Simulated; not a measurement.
# ClFH4OSiZn: the cost of one run

Program: an electronic-structure code. Level of theory: UKS PBE0-D4/def2-SVP. These are calculated values, not measurements.

## Step 1: The starting structure

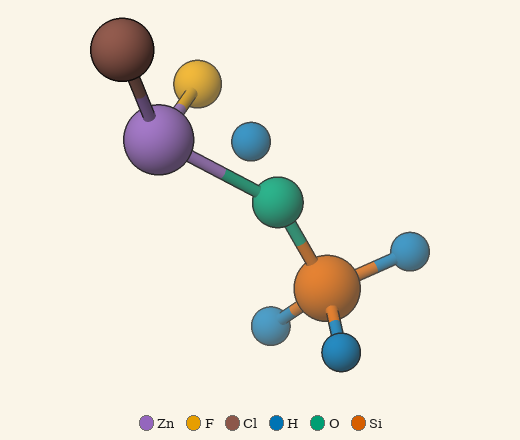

Start, viewed from a free direction; zinc purple, fluorine amber, chlorine brown, hydrogen blue, oxygen teal, silicon orange.

Coordinates:

```xyz
9

Zn   -1.6960   -0.2087   -1.2233
F     0.1730   -0.7880   -2.0554
Cl   -3.0259    0.6755   -2.5335
H     0.4399   -0.2756   -1.0000
O     0.0151    0.3012    0.0523
Si    0.8526    0.1060    1.4282
H     0.0810    0.7196    2.5063
H     2.1140    0.7964    1.1561
H     1.0462   -1.3266    1.6693
```

## Step 2: Pulling towards end A

Springs on the bonds that form and break draw the guess towards this end; the thresholds are loose.

The input, input.yaml:

```yaml
crystal:
  periodic: [false, false, false]
  atoms:
    - { symbol: Zn, position_ang: [-1.696, -0.2087, -1.2233] }
    - { symbol: F, position_ang: [0.173, -0.788, -2.0554] }
    - { symbol: Cl, position_ang: [-3.0259, 0.6755, -2.5335] }
    - { symbol: H, position_ang: [0.4399, -0.2756, -1.0] }
    - { symbol: O, position_ang: [0.0151, 0.3012, 0.0523] }
    - { symbol: Si, position_ang: [0.8526, 0.106, 1.4282] }
    - { symbol: H, position_ang: [0.081, 0.7196, 2.5063] }
    - { symbol: H, position_ang: [2.114, 0.7964, 1.1561] }
    - { symbol: H, position_ang: [1.0462, -1.3266, 1.6693] }
magnetization:
  spin_polarized: true
basis:
  gaussian: { orbitals: def2-SVP }
hamiltonian:
  xc: pbe0
  dispersion: d4
relax:
  f_tol: 0.15
  max_steps: 25
  restrain:
    - { distance: [0, 4], at: 3.18, k: 30.0 }
    - { distance: [3, 1], at: 2.18, k: 30.0 }
    - { distance: [0, 1], at: 1.79, k: 30.0 }
    - { distance: [3, 4], at: 0.97, k: 30.0 }
```

Started as:

```sh
dft run input.yaml --threads 4 --pin off --max-ram 5120MiB --backend cpu --events-out ev --progress --plain --runs-dir out
```

Q: Estimate wall time and peak memory on 4 threads of Arm Neoverse N1, shared host.

About 51 s, with a peak of 0.44 GiB.
